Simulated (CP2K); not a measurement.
# OH− (SMILES [OH-]) at PBE0/aug-cc-pVTZ

What is the energy change on altering one bond length of OH− at PBE0/aug-cc-pVTZ? 

The results are computed with CP2K 2026.2.

### 1 The molecule

OH−: 2 atoms, total charge -1, spin state singlet. SMILES: `[OH-]`. The coordinates come from a PBE0-D4/def2-TZVPD relaxation.

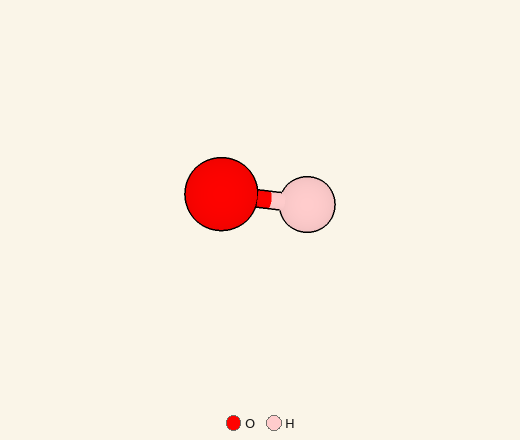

Viewed from a chosen angle; oxygen red, hydrogen pink.

### 2 The energy at PBE0/aug-cc-pVTZ

Input file molecule.xyz:

```xyz
2

O      0.411800    -0.131800     0.212500
H     -0.411800     0.131800    -0.212500
```

Input file mol.inp:

```
&FORCE_EVAL
   METHOD Quickstep
   &DFT
      BASIS_SET_FILE_NAME ./aug_cc_pvtz.basis
      POTENTIAL_FILE_NAME POTENTIAL
      CHARGE -1
      &QS
         METHOD GAPW
         EPS_DEFAULT 1.0E-10
      &END
      &MGRID
         CUTOFF 280
         REL_CUTOFF 50
         NGRIDS 4
      &END
      &POISSON
         PERIODIC NONE
         POISSON_SOLVER WAVELET
      &END
      &SCF
         SCF_GUESS ATOMIC
         EPS_SCF 1.0E-07
         MAX_SCF 150
         ADDED_MOS 3
         &DIAGONALIZATION
            ALGORITHM STANDARD
         &END
         &MIXING
            METHOD DIRECT_P_MIXING
            ALPHA 0.4
         &END
      &END
      &XC
         &XC_FUNCTIONAL
            &HYB_GGA_XC_PBEH
            &END
         &END
         &HF
            FRACTION 0.25
            &SCREENING
               EPS_SCHWARZ 1.0E-10
            &END
            &MEMORY
               MAX_MEMORY 1050
            &END
         &END
      &END
      &PRINT
         &MOMENTS
            PERIODIC F
            REFERENCE COM
            MAX_MOMENT 1
         &END
         &MO ON
            ENERGIES T
            OCCUPATION_NUMBERS T
            NDIGITS 6
            &EACH
               QS_SCF 0
            &END
            ADD_LAST NUMERIC
         &END
         &LOWDIN ON
         &END
         &HIRSHFELD OFF
         &END
      &END
   &END
   &SUBSYS
      &CELL
         ABC 12.4 12.4 12.4
         PERIODIC NONE
      &END
      &TOPOLOGY
         COORD_FILE_NAME molecule.xyz
         COORD_FILE_FORMAT XYZ
         &CENTER_COORDINATES
         &END
      &END
      &KIND O
         BASIS_SET aug-cc-pVTZ
         POTENTIAL ALL
         LEBEDEV_GRID 194
         RADIAL_GRID 100
      &END
      &KIND H
         BASIS_SET aug-cc-pVTZ
         POTENTIAL ALL
         LEBEDEV_GRID 194
         RADIAL_GRID 100
      &END
   &END
&END

&GLOBAL
   PROJECT_NAME mol
   RUN_TYPE ENERGY
   PRINT_LEVEL MEDIUM
&END
```

On the command line:

```
OMP_NUM_THREADS=1 cp2k.psmp mol.inp > mol.out
```

The program printed:

```text
CP2K| version string:                                       CP2K version 2026.2
[...]
 GLOBAL| Method name                                                        CP2K
[...]
 GLOBAL| Run type                                                         ENERGY
[...]
 DFT| Spin restricted Kohn-Sham (RKS) calculation                            RKS
 DFT| Multiplicity                                                             1
[...]
 DFT| Charge                                                                  -1
[...]
 FUNCTIONAL| HYB_GGA_XC_PBEH:
[...]
 QS| Method:                                                                GAPW
[...]
 QS| Density cutoff [a.u.]:                                                140.0
[...]
 QS| Relative density cutoff [a.u.]:                                        25.0
[...]
                             - Atoms:                                          2
[...]
                             - Spherical basis functions:                     69
[...]
 Number of electrons:                                                         10
[...]
     1 P_Mix/Diag. 0.40E+00    4.5    20.87179403       -79.9416952883 -7.99E+01
[...]
    19 DIIS/Diag.  0.63E-07    1.8     0.00000010       -75.7444845266 -2.70E-13
  *** SCF run converged in    19 steps ***
[...]
  Overlap energy of the core charge distribution:               0.00000004666623
  Self energy of the core charge distribution:                -74.32059418673794
  Core Hamiltonian energy:                                     -5.92287960547723
  Hartree energy:                                              20.91367679406034
  Exchange-correlation energy:                                 -3.01516407769610
  Hartree-Fock Exchange energy:                                -2.17371531117688
[...]
                     Mulliken Population Analysis
 #  Atom  Element  Kind  Atomic population                           Net charge
       1     O        1          9.066011                             -1.066011
       2     H        2          0.933989                              0.066011
 # Total charge                             10.000000                 -1.000000
[...]
  Dipole moment [Debye]
    X= -0.9820568E+00 Y=  0.3143558E+00 Z= -0.5067656E+00  Total=      1.1489415
 ENERGY| Total FORCE_EVAL ( QS ) energy [hartree]            -75.744484526590355
[...]
```

Wall time 40 s (1 thread of Arm Neoverse V2, shared host); peak memory 0.89 GiB.

### 3 The distorted shape

Input file molecule.xyz:

```xyz
2

O      0.823580    -0.263594     0.424990
H     -0.411800     0.131800    -0.212500
```

Input file run.inp:

```
&GLOBAL
  PROJECT run
  RUN_TYPE ENERGY
  PRINT_LEVEL MEDIUM
&END GLOBAL

&FORCE_EVAL
  METHOD QS
  &DFT
    BASIS_SET_FILE_NAME ./aug_cc_pvtz.basis
    POTENTIAL_FILE_NAME POTENTIAL
    CHARGE -1
    MULTIPLICITY 1
    &QS
      METHOD GAPW
      EPS_DEFAULT 1.0E-10
    &END QS
    &MGRID
      CUTOFF 280
      REL_CUTOFF 50
      NGRIDS 4
    &END MGRID
    ! no periodic images
    &POISSON
      PERIODIC NONE
      POISSON_SOLVER WAVELET
    &END POISSON
    &SCF
      SCF_GUESS ATOMIC
      EPS_SCF 1.0E-07
      MAX_SCF 100
      ADDED_MOS 3
      &DIAGONALIZATION
        ALGORITHM STANDARD
      &END DIAGONALIZATION
      &MIXING
        METHOD DIRECT_P_MIXING
        ALPHA 0.4
      &END MIXING
    &END SCF
    ! functional
    &XC
      &XC_FUNCTIONAL
        &HYB_GGA_XC_PBEH
        &END HYB_GGA_XC_PBEH
      &END XC_FUNCTIONAL
      ! exact exchange
      &HF
        FRACTION 0.25
        &SCREENING
          EPS_SCHWARZ 1.0E-10
          SCREEN_ON_INITIAL_P F
        &END SCREENING
        &INTERACTION_POTENTIAL
          POTENTIAL_TYPE COULOMB
        &END INTERACTION_POTENTIAL
        &MEMORY
          MAX_MEMORY 1050
        &END MEMORY
      &END HF
    &END XC
    &PRINT
      &MOMENTS
        PERIODIC F
        REFERENCE COM
        MAX_MOMENT 1
      &END MOMENTS
      &MO ON
        ENERGIES T
        OCCUPATION_NUMBERS T
        NDIGITS 6
        &EACH
          QS_SCF 0
        &END EACH
        ADD_LAST NUMERIC
      &END MO
      &LOWDIN ON
      &END LOWDIN
      &HIRSHFELD OFF
      &END HIRSHFELD
      &MO_MOLDEN ON
        NDIGITS 8
      &END MO_MOLDEN
    &END PRINT
  &END DFT
  &SUBSYS
    &CELL
      ABC [angstrom] 12.8 12.8 12.8
      PERIODIC NONE
    &END CELL
    &TOPOLOGY
      COORD_FILE_NAME molecule.xyz
      COORD_FILE_FORMAT XYZ
      &CENTER_COORDINATES
      &END CENTER_COORDINATES
    &END TOPOLOGY
    &KIND O
      BASIS_SET aug-cc-pVTZ
      POTENTIAL ALL
      LEBEDEV_GRID 194
      RADIAL_GRID 100
    &END KIND
    &KIND H
      BASIS_SET aug-cc-pVTZ
      POTENTIAL ALL
      LEBEDEV_GRID 194
      RADIAL_GRID 100
    &END KIND
  &END SUBSYS
&END FORCE_EVAL
```

On the command line:

```
OMP_NUM_THREADS=1 cp2k.psmp run.inp > run.out
```

The program printed:

```text
CP2K| version string:                                       CP2K version 2026.2
[...]
 GLOBAL| Method name                                                        CP2K
[...]
 GLOBAL| Run type                                                         ENERGY
[...]
 DFT| Spin restricted Kohn-Sham (RKS) calculation                            RKS
 DFT| Multiplicity                                                             1
[...]
 DFT| Charge                                                                  -1
[...]
 FUNCTIONAL| HYB_GGA_XC_PBEH:
[...]
 QS| Method:                                                                GAPW
[...]
 QS| Density cutoff [a.u.]:                                                140.0
[...]
 QS| Relative density cutoff [a.u.]:                                        25.0
[...]
                             - Atoms:                                          2
[...]
                             - Spherical basis functions:                     69
[...]
 Number of electrons:                                                         10
[...]
     1 P_Mix/Diag. 0.40E+00    5.4     8.33349320       -79.6825900180 -7.97E+01
[...]
    19 DIIS/Diag.  0.33E-07    2.7     0.00000001       -75.6617749862  2.84E-14
  *** SCF run converged in    19 steps ***
[...]
  Overlap energy of the core charge distribution:               0.00000000000000
  Self energy of the core charge distribution:                -74.32059418673794
  Core Hamiltonian energy:                                     -6.31833533967625
  Hartree energy:                                              21.29368873728065
  Exchange-correlation energy:                                 -2.91708035750075
  Hartree-Fock Exchange energy:                                -2.12963625830806
[...]
                     Mulliken Population Analysis
 #  Atom  Element  Kind  Atomic population                           Net charge
       1     O        1          9.026336                             -1.026336
       2     H        2          0.973664                              0.026336
 # Total charge                             10.000000                 -1.000000
[...]
  Dipole moment [Debye]
    X= -0.9381210E-01 Y=  0.3000308E-01 Z= -0.4841616E-01  Total=      0.1097498
 ENERGY| Total FORCE_EVAL ( QS ) energy [hartree]            -75.661774986238356
[...]
```

Run time: 57 s. Hardware: 1 thread of Arm Neoverse V2, shared host; peak memory 0.99 GiB.

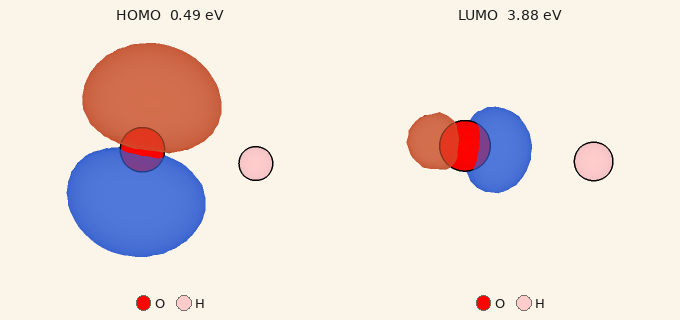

Frontier orbitals of this run, surfaces at ±0.2 Å^-3/2.

### 4 Outcome

Level: PBE0/aug-cc-pVTZ.

| quantity | value |
| --- | --- |
| first shape: total energy | -75.74448 Eh |
| first shape: HOMO energy | 0.84 eV |
| first shape: LUMO energy | 4.05 eV |
| first shape: HOMO–LUMO gap (to an unbound level, set by the basis) | 3.21 eV |
| distorted shape: total energy | -75.66177 Eh |
| distorted shape: HOMO energy | 0.49 eV |
| distorted shape: LUMO energy | 3.88 eV |
| distorted shape: HOMO–LUMO gap (to an unbound level, set by the basis) | 3.38 eV |
| energy change with the O1–H2 bond stretched from 0.964 to 1.445 Å | 2.251 eV |

**Reading.** With the O1–H2 bond stretched from 0.964 to 1.445 Å the energy rises by 2.25 eV (52 kcal/mol). The HOMO (first shape) lies at positive energy, 0.84 eV; only total energies tell whether the electron is bound. The HOMO (distorted shape) lies at positive energy, 0.49 eV; only total energies tell whether the electron is bound.
